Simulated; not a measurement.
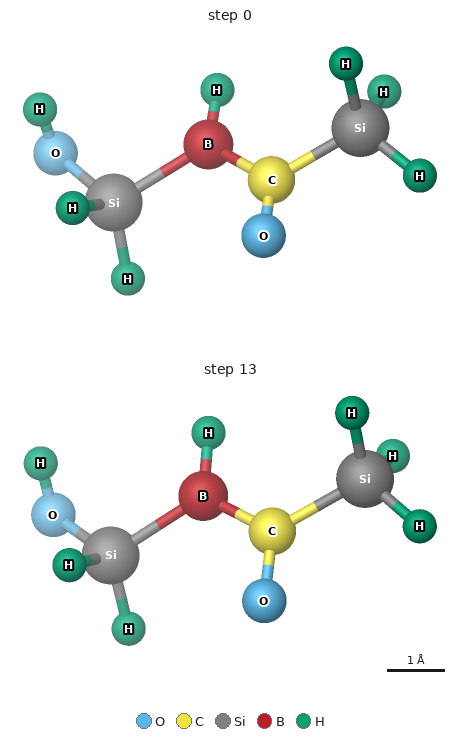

The structure of CH7BO2Si2 before (top) and after (bottom) a relaxation, at one scale.

Style: ball-and-stick. Shown at a tilt.

The run prepares the start of a later molecular dynamics calculation, from a guessed geometry.

These are results of UHF/STO-3G, not measurements. Set-up: collinear spin; force threshold 0.02 eV/Å; at most 40 steps.

Summarise the run.

Answer. The atom that moves furthest after the best rigid fit is an H atom (0.45 Å). By element the largest moves are H 0.45 Å, O 0.24 Å, B 0.21 Å, Si 0.10 Å, C 0.06 Å. Among the contacts that change: C–O 1.174 → 1.338 Å, H–Si 1.531 → 1.423 Å, H–Si 1.504 → 1.423 Å, C–Si 1.825 → 1.886 Å. Among the angles between lasting bonds that change: O–C–B 124.8° → 118.3°, B–Si–O 108.2° → 113.4°, C–B–H 122.0° → 117.3°. The energy falls by 31.6 kcal/mol in 12 accepted moves (13 points after the start). The largest force component goes from 10 to 0.013 eV/Å. The line search rejected the trial step at point 11 of the run, counted from 0. Cost: 54 s on 1 thread of Arm Neoverse N1 (shared host), peak memory 0.13 GiB.

Limits of the set-up: Hartree-Fock leaves out electron correlation; STO-3G is a minimal basis, so the numbers are rough.
